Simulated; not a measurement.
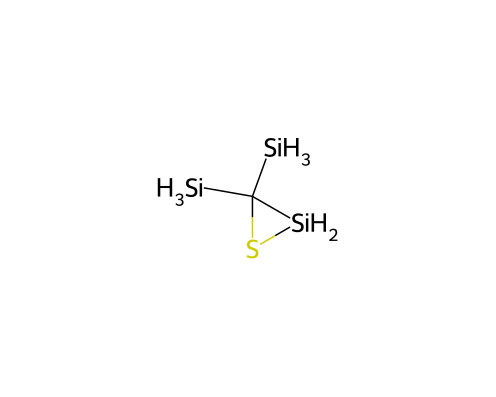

(Drawn from a calculation with the program.)

Q: Transcribe the drawing into SMILES.

A: [SiH3]C1([SiH3])[SiH2]S1

Q: Give the formula, hydrogens included.

A: CH8SSi3.

Q: An optimisation with PBE-D4/def2-SVP gave a structure of which point group?

A: Cs.

Timing: the run behind this (13 atoms in its input) took 12 s of wall time on 4 threads of Arm Neoverse V2. The host was shared, so the time is rough. The program was a development build.
